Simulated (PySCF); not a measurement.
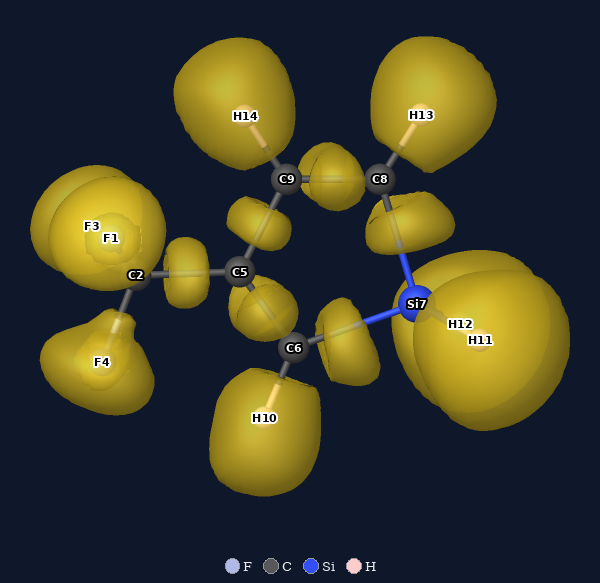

*C₅H₅F₃Si. Isosurface of the electron localisation function at 0.75 (yellow), seen across its widest extent. Core shells and regions of very low density are left out.*

Geometry: PBE0-D3(BJ)/def2-SVP.

Level of theory: PBE0/pcSseg-1, SCF density, gas phase, non-relativistic in PySCF.

```xyz
14

F     2.3669    0.0413    1.5587
C     2.0666    0.2103    0.2652
F     2.7103   -0.7478   -0.4125
F     2.5645    1.3841   -0.1173
C     0.5845    0.1168    0.0454
C    -0.1611    1.1024   -0.4919
Si   -1.9298    0.4717   -0.5243
C    -1.4414   -1.1699    0.2364
C    -0.1103   -1.1312    0.4446
H     0.2772    2.0507   -0.8062
H    -2.8548    1.2856    0.3200
H    -2.4948    0.3665   -1.9029
H    -2.0448   -2.0414    0.4968
H     0.4646   -1.9537    0.8826
```

Identify the bonds, lone pairs and shells in this picture.

The surface consists of four regions between bonded C–C atoms (shared pairs), two regions between bonded C–Si atoms (shared pairs), five regions around hydrogen nuclei and three regions on F in which the atom's valence shell and bonds are merged.

Values along some short contacts:
C–F (1.33 Å): the ELF peaks at about 0.85 between the atoms: a shared but strongly polarised pair. C–C (1.35 Å): the ELF peaks at about 0.90 between the atoms, as expected for localised, covalent bonding.

The PBE0/pcSseg-1 NMR shielding run behind this (14 atoms in its input) took 25 s of wall time on one thread of Arm Neoverse V2, with a peak memory of 1 GiB. The host was shared with other jobs.
